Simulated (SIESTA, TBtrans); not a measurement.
# 9 atomic layers of AlP(001), P-terminated, between Fe(100) leads (relaxed at zero bias, lead layers held): electron transport

Aim: how much does the transmission of 9 atomic layers of AlP(001), P-terminated, between Fe(100) leads (relaxed at zero bias, lead layers held) hang on the level of theory, and what does each level cost? The current runs along the third cell vector; the first and last atoms are layers of the leads.

Method: PBE, numerical atomic orbitals (DZP), PseudoDojo norm-conserving files converted to PSML; other levels are named step by step, in the first sound run; inputs show where later runs differ, in SIESTA 5.4.2 and TBtrans 5.4.2.

### Step 1. Set-up

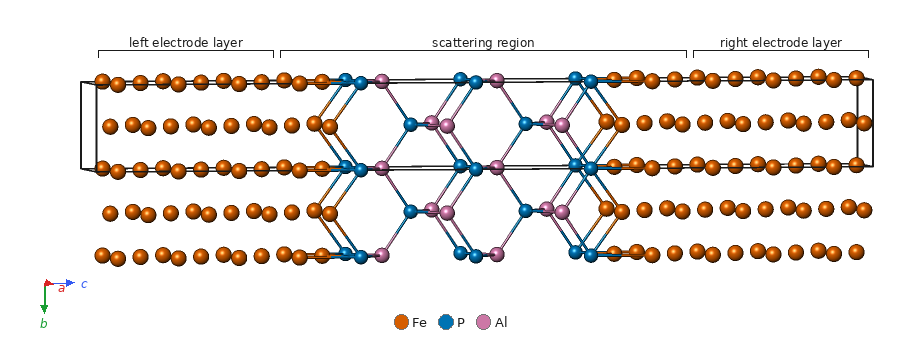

The cell as given, from the side, with the c axis across the page (iron orange, phosphorus blue, aluminium pink). 1×2×1 cells are drawn. Some periodic images of atoms are drawn too.

The cell holds 43 atoms: 34 Fe, 5 P and 4 Al. Its edges and angles: a = 4.002 Å, b = 4.002 Å, c = 36.286 Å, α = 90.0°, β = 90.0°, γ = 90.0°. Regions: left electrode layer, 12 atoms (12 Fe); scattering region, 19 atoms (10 Fe, 5 P and 4 Al); right electrode layer, 12 atoms (12 Fe). The structure's axis is c.

### Step 2. Relaxation with the leads held

The cell was put together by a script, and a conductance hangs on how the channel binds, so the channel relaxes first, in a cell of fixed length. The input lists the atoms that are held; the electrode layers are among them, since they must match the electrode run.

The input, RELAX.fdf:

```
SystemLabel RELAX
NumberOfAtoms 43
NumberOfSpecies 3
%block ChemicalSpeciesLabel
  1 26 Fe
  2 15 P
  3 13 Al
%endblock ChemicalSpeciesLabel
LatticeConstant 1.0 Ang
%block LatticeVectors
  4.002224 0.000000 0.000000
  0.000000 4.002224 0.000000
  0.000000 0.000000 36.285825
%endblock LatticeVectors
AtomicCoordinatesFormat Ang
%block AtomicCoordinatesAndAtomicSpecies
  0.000000 0.000000 0.707500 1
  2.001112 2.001112 0.707500 1
  2.001112 0.000000 2.122500 1
  0.000000 2.001112 2.122500 1
  0.000000 0.000000 3.537500 1
  2.001112 2.001112 3.537500 1
  2.001112 0.000000 4.952500 1
  0.000000 2.001112 4.952500 1
  0.000000 0.000000 6.367500 1
  2.001112 2.001112 6.367500 1
  2.001112 0.000000 7.782500 1
  0.000000 2.001112 7.782500 1
  0.000000 0.000000 9.197500 1
  2.001112 2.001112 9.197500 1
  2.001112 0.000000 10.612500 1
  0.000000 2.001112 10.612500 1
  0.000000 0.000000 12.060412 2
  2.001112 0.000000 13.404162 3
  2.001112 2.001112 14.747912 2
  0.000000 2.001112 16.091662 3
  0.000000 0.000000 17.435412 2
  2.001112 0.000000 18.779162 3
  2.001112 2.001112 20.122912 2
  0.000000 2.001112 21.466662 3
  0.000000 0.000000 22.810412 2
  2.001112 0.000000 24.258325 1
  0.000000 2.001112 24.258325 1
  0.000000 0.000000 25.673325 1
  2.001112 2.001112 25.673325 1
  2.001112 0.000000 27.088325 1
  0.000000 2.001112 27.088325 1
  0.000000 0.000000 28.503325 1
  2.001112 2.001112 28.503325 1
  2.001112 0.000000 29.918325 1
  0.000000 2.001112 29.918325 1
  0.000000 0.000000 31.333325 1
  2.001112 2.001112 31.333325 1
  2.001112 0.000000 32.748325 1
  0.000000 2.001112 32.748325 1
  0.000000 0.000000 34.163325 1
  2.001112 2.001112 34.163325 1
  2.001112 0.000000 35.578325 1
  0.000000 2.001112 35.578325 1
%endblock AtomicCoordinatesAndAtomicSpecies
%block DM.InitSpin
  1 2.50
  2 2.50
  3 2.50
  4 2.50
  5 2.50
  6 2.50
  7 2.50
  8 2.50
  9 2.50
  10 2.50
  11 2.50
  12 2.50
  13 2.50
  14 2.50
  15 2.50
  16 2.50
  26 2.50
  27 2.50
  28 2.50
  29 2.50
  30 2.50
  31 2.50
  32 2.50
  33 2.50
  34 2.50
  35 2.50
  36 2.50
  37 2.50
  38 2.50
  39 2.50
  40 2.50
  41 2.50
  42 2.50
  43 2.50
%endblock DM.InitSpin
XC.Functional GGA
XC.Authors PBE
PAO.BasisSize DZP
PAO.EnergyShift 0.01 Ry
PAO.SplitNorm 0.15
Mesh.Cutoff 200 Ry
ElectronicTemperature 1200 K
Spin polarized
MaxSCFIterations 100
SCF.MustConverge false
SCF.DM.Tolerance 0.001
SCF.H.Tolerance 0.01 eV
SCF.Mixer.Method Pulay
SCF.Mixer.Weight 0.1
SCF.Mixer.History 8
WriteMullikenPop 1
%block kgrid.MonkhorstPack
  3 0 0 0.0
  0 3 0 0.0
  0 0 1 0.0
%endblock kgrid.MonkhorstPack
MD.TypeOfRun Broyden
MD.Steps 14
MD.MaxForceTol 0.1 eV/Ang
MD.MaxDispl 0.15 Ang
Geometry.Must.Converge false
WriteForces true
WriteMDXmol true
%block Geometry.Constraints
  atom [1 -- 12]
  atom [32 -- 43]
%endblock Geometry.Constraints
```

Launch:

```sh
> OMP_NUM_THREADS=1 mpirun -n 4 siesta RELAX.fdf > relax.out
```

Output:

```text
[set-up: chosen lines alone; mixer, timer, moment and ruler lines and repeats of a warning are left out throughout]
                           *  WELCOME TO SIESTA  *
reinit: Reading from file RELAX.fdf
reinit: System Label: RELAX
Semicore shell(s) with  8 electrons included in the valence for Fe
%block PAO.Basis                 # Define Basis set
# WARNING: This information might be incomplete!
Fe                    5                    # Species label, number of l-shells
 n=3   0   1                         # n, l, Nzeta
   2.379
   1.000
 n=4   0   2                         # n, l, Nzeta
   6.575      4.796
   1.000      1.000
 n=3   1   1                         # n, l, Nzeta
   2.635
   1.000
 n=4   1   1                         # n, l, Nzeta
   6.575
   1.000
 n=3   2   2                         # n, l, Nzeta
   4.098      2.575
   1.000      1.000
P                     2                    # Species label, number of l-shells
 n=3   0   2                         # n, l, Nzeta
   4.859      3.414
   1.000      1.000
 n=3   1   2 P   1                   # n, l, Nzeta, Polarization, NzetaPol
   6.081      4.321
   1.000      1.000
Al                    2                    # Species label, number of l-shells
 n=3   0   2                         # n, l, Nzeta
   6.130      4.449
   1.000      1.000
 n=3   1   2 P   1                   # n, l, Nzeta, Polarization, NzetaPol
   7.969      5.883
   1.000      1.000
%endblock PAO.Basis
siesta: System type = bulk
initatomlists: Number of atoms, orbitals, and projectors:     43   763   774
redata: Spin configuration                          = collinear
redata: Mesh Cutoff                                 =   200.0000 Ry
redata: Max. number of SCF Iter                     =      100
Total number of electrons:   581.000000
siesta: k-grid: Number of k-points = 5
  [ 1 -- 12 ]
  [ 32 -- 43 ]
                        Begin Broyden opt. move =      0
Attempting to read DM from file... Failed...
InitMesh: MESH = 36 x 36 x 320 = 414720
InitMesh: Mesh cutoff (required, used) =   200.000   214.945 Ry
[...]
iscf     Eharris(eV)        E_KS(eV)     FreeEng(eV)     dDmax    Ef(eV) dHmax(eV)
   scf:    1  -115809.565986  -116727.060149  -116728.564855  0.790990 -2.321073112.552289
   scf:    2   176678.177957   -21690.628107   -21691.530002  1.005198 -5.528004**********
   scf:    3      809.206446  -100039.583716  -100041.353293  1.117641 -3.627797912.422232
   scf:    4  -116223.924740  -116018.746341  -116020.224389  0.788550 -3.258685149.981382
   scf:    5  -117165.054399  -117059.219080  -117060.414734  0.404323 -3.463679 39.030863
   scf:    6  -116781.266861  -116987.173588  -116988.374533  0.114314 -3.489722 82.017086
   scf:    7  -117006.860624  -117069.148708  -117070.336129  0.238839 -3.664970 33.659506
   scf:    8  -116991.436700  -117068.229569  -117069.388352  0.147203 -4.105783 48.350946
   scf:    9  -117106.849966  -117113.686688  -117114.885486  0.119494 -4.249791 10.937544
   scf:   10  -117101.947137  -117116.963964  -117118.184782  0.061224 -4.237156  9.044725
   scf:   11  -117122.140815  -117122.998389  -117124.211137  0.063757 -4.457762  5.152095
   scf:   12  -117115.994588  -117121.548583  -117122.762811  0.054391 -4.377952  7.953964
[... 158 or more further cycles, with the geometry moves between them ...]
   scf:    1  -117124.492692  -117124.864689  -117125.946674  0.005514 -4.444299  3.352672
   scf:    2    95107.800816   -46416.166782   -46417.551250  0.807411 -4.093030**********
   scf:    3  -117203.585811  -117123.367356  -117124.455042  0.807624 -4.448496  8.874763
   scf:    4  -117124.821728  -117124.901271  -117125.983606  0.014723 -4.442775  1.708767
   scf:    5  -117125.001945  -117125.038151  -117126.121499  0.007053 -4.442870  1.112545
   scf:    6  -117125.048765  -117125.045389  -117126.128869  0.000885 -4.442504  0.856907
   scf:    7  -117125.058562  -117125.054557  -117126.137751  0.000684 -4.442647  0.606167
   scf:    8  -117125.063320  -117125.060525  -117126.143682  0.001033 -4.442347  0.263101
   scf:    9  -117125.062242  -117125.061617  -117126.144788  0.000141 -4.442286  0.135640
   scf:   10  -117125.061734  -117125.061701  -117126.144923  0.000064 -4.442259  0.108930
   scf:   11  -117125.061869  -117125.061896  -117126.145144  0.000089 -4.442207  0.012980
   scf:   12  -117125.061900  -117125.061901  -117126.145150  0.000053 -4.442202  0.003579
SCF Convergence by DM+H criterion
max |DM_out - DM_in|         :     0.0000533394
max |H_out - H_in|      (eV) :     0.0035785362
SCF cycle converged after 12 iterations
[...]
siesta: E_KS(eV) =          -117125.0619
[...]
Max    0.085514    constrained
[...]
[... cut ...]
[...]
outcoor: Relaxed atomic coordinates (Ang):
[...]
siesta: Final energy (eV):
siesta:  Band Struct. =  -20079.643088
siesta:       Kinetic =   53754.003357
siesta:       Hartree =  458680.436637
siesta:         Edftu =       0.000000
siesta:       Eso     =       0.000000
siesta:    Ext. field =       0.000000
siesta:         Exch. =  -15917.425297
siesta:         Corr. =    -938.082148
siesta:     Bulk bias =       0.000000
siesta:   Exch.-corr. =  -16855.507445
siesta:  Ion-electron = -974248.827228
siesta:       Ion-ion =  361544.832778
siesta:       Ekinion =       0.000000
siesta: D3 dispersion =       0.000000
siesta:         Total = -117125.061901
siesta:         Fermi =      -4.442202
[...]
WARNING: BASIS_ENTHALPY and BASIS_HARRIS_ENTHALPY files are deprecated. They will be removed in future releases.
[...]
Job completed
Job completed
```

It took 49 min on 4 MPI ranks of Arm Neoverse V2, shared host; peak memory 1.3 GiB.

Step by step:

```csv
step,energy less that of the first step (eV)
1,0.0000
2,-0.1157
4,-0.4627
5,-0.5772
6,-0.5985
8,-0.6197
9,-0.6269
10,-0.6347
12,-0.6461
13,-0.6495
```

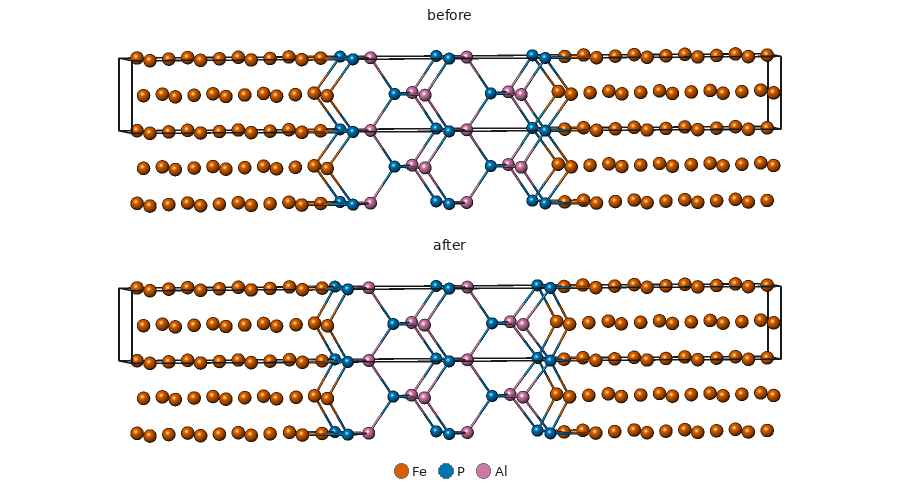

Before and after, at one scale.

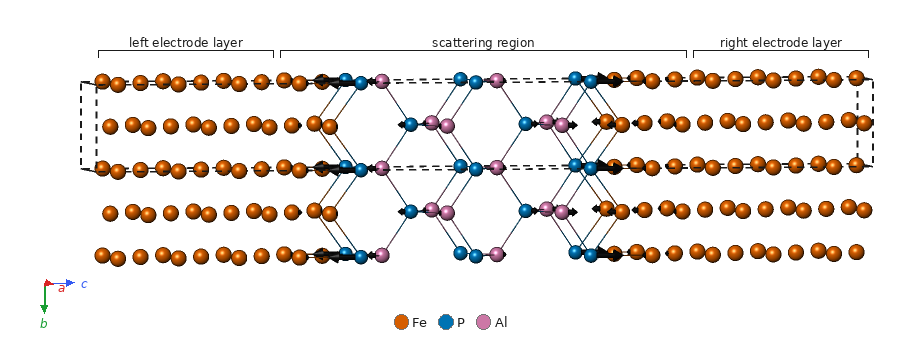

Displacements in the relaxation, exaggerated; the longest in the cell stands for 0.29 Å. 1×2×1 cells are drawn. Some periodic images of atoms are drawn too.

The atoms that moved most (Å):

```csv
atom,dx,dy,dz,length
P17,0.000,0.000,-0.289,0.289
P25,0.000,0.000,0.287,0.287
Al24,0.000,0.000,0.101,0.101
Al18,0.000,0.000,-0.100,0.100
Fe27,0.000,0.000,-0.091,0.091
Fe15,0.000,0.000,0.080,0.080
P23,0.000,0.000,0.077,0.077
P19,0.000,0.000,-0.076,0.076
```

This step gave:

- free energy: -117126.1451 eV
- Fermi energy: -4.442 eV
- orbitals: 763
- largest force component on a free atom: 0.08551 eV/Å
- geometry steps: 14

Mulliken moment by element, in μB:

```csv
element,atoms,mean,spread (r.m.s.),least,largest
Fe,34,2.24,0.12,1.79,2.40
P,5,-0.04,0.04,-0.09,0.00
Al,4,-0.03,0.02,-0.05,-0.01
```

The atoms farthest from the mean of their element:

```csv
atom,"x, y, z (Å)",Mulliken moment (μB)
Fe27,"0.00, 2.00, 24.17",1.79
Fe15,"2.00, 0.00, 10.69",1.84
Fe13,"0.00, 0.00, 9.23",2.40
Fe30,"2.00, 0.00, 27.05",2.39
Fe28,"0.00, 0.00, 25.63",2.38
Fe14,"2.00, 2.00, 9.24",2.38
Fe29,"2.00, 2.00, 25.60",2.36
Fe12,"0.00, 2.00, 7.78",2.36
```

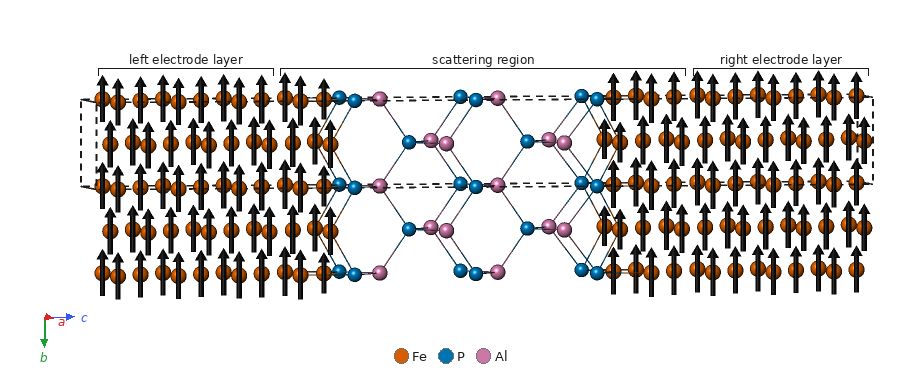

Mulliken moment as arrows, the longest 2.40 μB. Up and down stand for the sign. Arrows give size and sign along the axis of quantisation, drawn up and down the page. 1×2×1 cells are drawn. Some periodic images of atoms are drawn too.

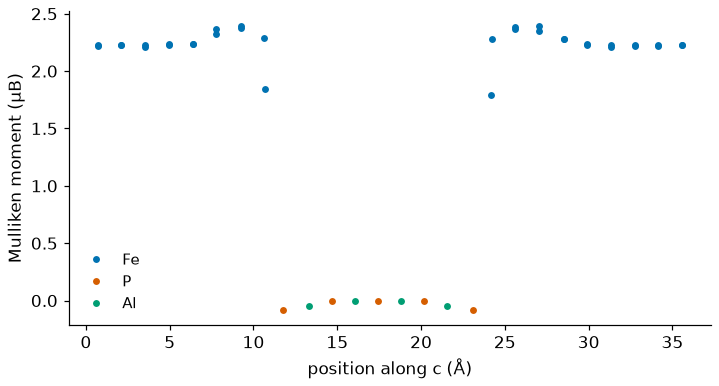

Mulliken moment along the cell.

The path lists 10 of the run's 14 geometries, picked evenly, with step numbers rebuilt afterwards that can be off by one. From the first geometry to the last the energy changes by -0.651 eV.

### Step 3. One principal layer of the lead

This step: PBE, numerical atomic orbitals (DZP), PseudoDojo norm-conserving files converted to PSML; periodic bulk run (SIESTA 5.4.2).

System of this step: principal layer of the lead. The cell holds 12 atoms: 12 Fe. Its edges and angles: a = 4.002 Å, b = 4.002 Å, c = 8.490 Å, α = 90.0°, β = 90.0°, γ = 90.0°. The structure's axis is c.

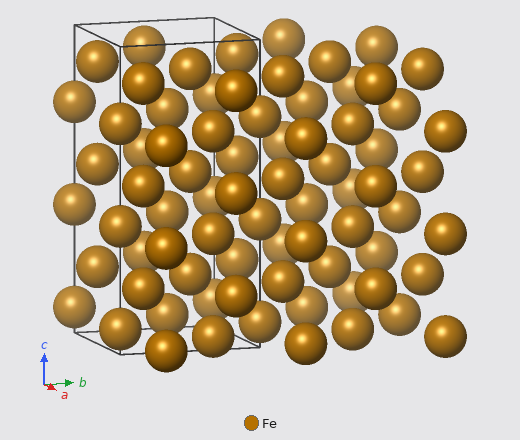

The cell of this step (iron orange). 2×2×1 cells are drawn. Some periodic images of atoms are drawn too.

The half-infinite leads enter through self-energies, which come from the Hamiltonian of one bulk principal layer. This run also gives the lead's Fermi level, to which the junction is matched.

The input, ELEC.fdf:

```
SystemLabel ELEC
NumberOfAtoms 12
NumberOfSpecies 3
%block ChemicalSpeciesLabel
  1 26 Fe
  2 15 P
  3 13 Al
%endblock ChemicalSpeciesLabel
LatticeConstant 1.0 Ang
%block LatticeVectors
  4.002224 0.000000 0.000000
  0.000000 4.002224 0.000000
  0.000000 0.000000 8.490000
%endblock LatticeVectors
AtomicCoordinatesFormat Ang
%block AtomicCoordinatesAndAtomicSpecies
  0.000000 0.000000 0.707500 1
  2.001112 2.001112 0.707500 1
  2.001112 0.000000 2.122500 1
  0.000000 2.001112 2.122500 1
  0.000000 0.000000 3.537500 1
  2.001112 2.001112 3.537500 1
  2.001112 0.000000 4.952500 1
  0.000000 2.001112 4.952500 1
  0.000000 0.000000 6.367500 1
  2.001112 2.001112 6.367500 1
  2.001112 0.000000 7.782500 1
  0.000000 2.001112 7.782500 1
%endblock AtomicCoordinatesAndAtomicSpecies
%block DM.InitSpin
  1 2.50
  2 2.50
  3 2.50
  4 2.50
  5 2.50
  6 2.50
  7 2.50
  8 2.50
  9 2.50
  10 2.50
  11 2.50
  12 2.50
%endblock DM.InitSpin
XC.Functional GGA
XC.Authors PBE
PAO.BasisSize DZP
PAO.EnergyShift 0.01 Ry
PAO.SplitNorm 0.15
Mesh.Cutoff 300 Ry
ElectronicTemperature 300 K
Spin polarized
MaxSCFIterations 200
SCF.MustConverge true
SCF.DM.Tolerance 0.0001
SCF.H.Tolerance 0.001 eV
SCF.Mixer.Method Pulay
SCF.Mixer.Weight 0.05
SCF.Mixer.History 10
WriteMullikenPop 1
%block kgrid.MonkhorstPack
  6 0 0 0.0
  0 6 0 0.0
  0 0 12 0.0
%endblock kgrid.MonkhorstPack
Diag.ParallelOverK true
TS.HS.Save true
TS.DE.Save true
```

Launch:

```sh
> OMP_NUM_THREADS=1 mpirun -n 4 siesta ELEC.fdf > periodic.lead.out
```

Output:

```text
[set-up: chosen lines alone; mixer, timer, moment and ruler lines and repeats of a warning are left out throughout]
                           *  WELCOME TO SIESTA  *
reinit: Reading from file ELEC.fdf
reinit: System Label: ELEC
Semicore shell(s) with  8 electrons included in the valence for Fe
%block PAO.Basis                 # Define Basis set
# WARNING: This information might be incomplete!
Fe                    5                    # Species label, number of l-shells
 n=3   0   1                         # n, l, Nzeta
   2.379
   1.000
 n=4   0   2                         # n, l, Nzeta
   6.575      4.796
   1.000      1.000
 n=3   1   1                         # n, l, Nzeta
   2.635
   1.000
 n=4   1   1                         # n, l, Nzeta
   6.575
   1.000
 n=3   2   2                         # n, l, Nzeta
   4.098      2.575
   1.000      1.000
P                     2                    # Species label, number of l-shells
 n=3   0   2                         # n, l, Nzeta
   4.859      3.414
   1.000      1.000
 n=3   1   2 P   1                   # n, l, Nzeta, Polarization, NzetaPol
   6.081      4.321
   1.000      1.000
Al                    2                    # Species label, number of l-shells
 n=3   0   2                         # n, l, Nzeta
   6.130      4.449
   1.000      1.000
 n=3   1   2 P   1                   # n, l, Nzeta, Polarization, NzetaPol
   7.969      5.883
   1.000      1.000
%endblock PAO.Basis
siesta: System type = bulk
initatomlists: Number of atoms, orbitals, and projectors:     12   228   216
redata: Spin configuration                          = collinear
redata: Mesh Cutoff                                 =   300.0000 Ry
redata: Max. number of SCF Iter                     =      200
Total number of electrons:   192.000000
siesta: k-grid: Number of k-points = 240
Attempting to read DM from file... Failed...
InitMesh: MESH = 48 x 48 x 90 = 207360
InitMesh: Mesh cutoff (required, used) =   300.000   310.579 Ry
[...]
iscf     Eharris(eV)        E_KS(eV)     FreeEng(eV)     dDmax    Ef(eV) dHmax(eV)
   scf:    1   -40762.544081   -40880.024378   -40880.044632  0.476483 -2.216763 11.382260
   scf:    2   -40898.019531   -40889.247232   -40889.270209  0.043754 -2.578233  9.795123
   scf:    3   -40921.510044   -40915.604597   -40915.634112  0.238028 -4.828814  0.719027
   scf:    4   -40915.301884   -40915.642905   -40915.673283  0.023553 -4.565821  0.839085
   scf:    5   -40916.151918   -40915.890375   -40915.919462  0.038022 -4.657958  0.258410
   scf:    6   -40915.930461   -40915.914715   -40915.943966  0.004598 -4.704179  0.086423
   scf:    7   -40915.912724   -40915.917021   -40915.946484  0.008987 -4.748558  0.094943
   scf:    8   -40915.920448   -40915.919675   -40915.948928  0.001899 -4.727437  0.006093
   scf:    9   -40915.919744   -40915.919717   -40915.948949  0.000374 -4.728398  0.003354
   scf:   10   -40915.919711   -40915.919714   -40915.948948  0.000023 -4.728473  0.003535
   scf:   11   -40915.919717   -40915.919715   -40915.948949  0.000012 -4.728468  0.003492
   scf:   12   -40915.919753   -40915.919735   -40915.948951  0.000126 -4.727093  0.000810
mix: Pulay -- inversion failed, > SVD [rank/size] 7 / 9
   scf:   13   -40915.919733   -40915.919734   -40915.948951  0.000009 -4.727110  0.000733
SCF Convergence by DM+H criterion
max |DM_out - DM_in|         :     0.0000090428
max |H_out - H_in|      (eV) :     0.0007326963
SCF cycle converged after 13 iterations
[...]
siesta: E_KS(eV) =           -40915.9197
[...]
Max    0.000000    constrained
[...]
siesta: Final energy (eV):
siesta:  Band Struct. =   -6998.887456
siesta:       Kinetic =   18810.430183
siesta:       Hartree =    9997.167216
siesta:         Edftu =       0.000000
siesta:       Eso     =       0.000000
siesta:    Ext. field =       0.000000
siesta:         Exch. =   -5493.551747
siesta:         Corr. =    -315.207046
siesta:     Bulk bias =       0.000000
siesta:   Exch.-corr. =   -5808.758793
siesta:  Ion-electron =  -39971.668689
siesta:       Ion-ion =  -23943.089651
siesta:       Ekinion =       0.000000
siesta: D3 dispersion =       0.000000
siesta:         Total =  -40915.919734
siesta:         Fermi =      -4.727110
[...]
WARNING: BASIS_ENTHALPY and BASIS_HARRIS_ENTHALPY files are deprecated. They will be removed in future releases.
[...]
Mulliken Atomic Populations:
Atom #   charge [q] valence [e]      Sz [e]  Species
     1     0.000000   16.000000    2.223468  Fe
     2     0.000000   16.000000    2.223468  Fe
     3     0.000000   16.000000    2.223468  Fe
     4    -0.000000   16.000000    2.223468  Fe
     5     0.000000   16.000000    2.223468  Fe
     6    -0.000000   16.000000    2.223468  Fe
     7     0.000000   16.000000    2.223468  Fe
     8    -0.000000   16.000000    2.223468  Fe
     9     0.000000   16.000000    2.223468  Fe
    10    -0.000000   16.000000    2.223468  Fe
    11    -0.000000   16.000000    2.223468  Fe
    12    -0.000000   16.000000    2.223468  Fe
-------------------------------------------
 Total    -0.000000               26.681613
[...]
Job completed
Job completed
```

Elapsed: 81 s, on 4 MPI ranks; peak memory 0.94 GiB.

This step gave:

```yaml
free_energy: -40915.9490 eV
fermi_energy: -4.727 eV
orbitals: 228
largest_coupling_past_the_next_principal_layer: 0 eV
```

Mulliken moment by atom:

```csv
atom,Mulliken moment (μB)
Fe1,2.22
Fe2,2.22
Fe3,2.22
Fe4,2.22
Fe5,2.22
Fe6,2.22
Fe7,2.22
Fe8,2.22
Fe9,2.22
Fe10,2.22
Fe11,2.22
Fe12,2.22
```

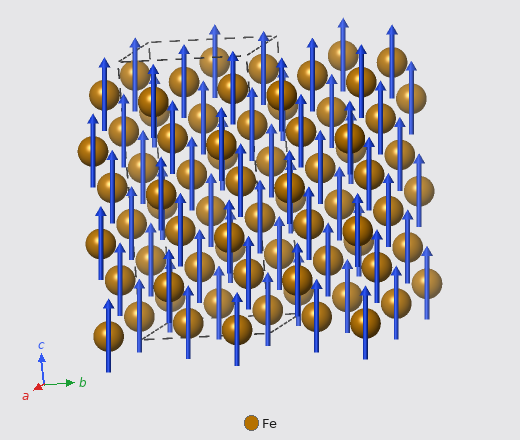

Mulliken moment as arrows, the longest 2.22 μB. Up and down stand for the sign. Arrows give size and sign along the axis of quantisation, drawn up and down the page. 2×2×1 cells are drawn. Some periodic images of atoms are drawn too.

SIESTA lists orbital radii in bohr. The longest on the lead's atoms, 6.58 bohr, is 3.48 Å, so two such orbitals overlap up to 6.96 Å; the nearest atoms of layers two apart are 10.11 Å apart. The projectors of the pseudopotentials let the Hamiltonian reach a little farther than the overlap.

The open system couples each principal layer to its neighbours alone. The stored Hamiltonian has no element past the next layer.

[end of part 1 of 4]

[Logs are printed without paths, hosts, clocks, repeated set-up lines and the standing remarks that a program may print on its own settings, such as how far it seeks lower states.]

[Hosts, paths, dates, database ids (printed as entryN), source tags and the programs' standing remarks are cut or masked in the printed files.]

[The hand estimate by Mott's formula is printed only where it lies within 25 % of the full integral.]
